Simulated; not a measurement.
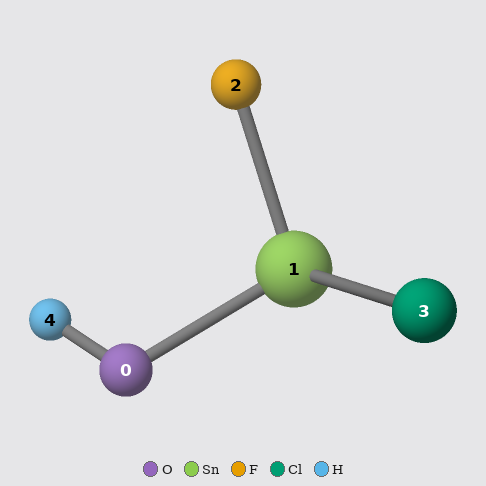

Starting geometry of the run. Atoms are numbered from 0, in the order of the input.

Input:

```yaml
crystal:
  periodic: [false, false, false]
  atoms:
    - {symbol: O, position_ang: [-0.600488, 0.503650, -1.179476]}
    - {symbol: Sn, position_ang: [0.362751, -0.717029, 0.013264]}
    - {symbol: F, position_ang: [1.538036, 0.454527, 0.990770]}
    - {symbol: Cl, position_ang: [-1.177454, -1.598338, 1.521811]}
    - {symbol: H, position_ang: [-0.072945, 1.283391, -1.387768]}
basis:
  gaussian: {orbitals: def2-SVP}
magnetization: {spin_polarized: true, initial_magnetization: 1}
hamiltonian: {xc: {name: PBE}}
correlation: {method: rpa}
md: {timestep: 1 fs, n_steps: 20, ensemble: nve, temperature: 700, initial_velocities: maxwell_boltzmann, seed: 490}
```

Command:

```sh
dft run in.yaml --threads 4 --pin off --events-out ev --progress --plain --max-ram 10444MiB
```

Output:

```
Error: forces are implemented only for Hartree–Fock and Kohn–Sham states of molecules, for MP2, coupled cluster and FCI on these and for active spaces without a correction or with SC-NEVPT2: ask for no forces
```

The input was rejected before any iteration.

Run time: the run behind this (5 atoms in its input) lasted 0.05 s of wall time on 4 threads of Intel Xeon Platinum 8488C. The host was shared, so the time is rough. The program was a development build.
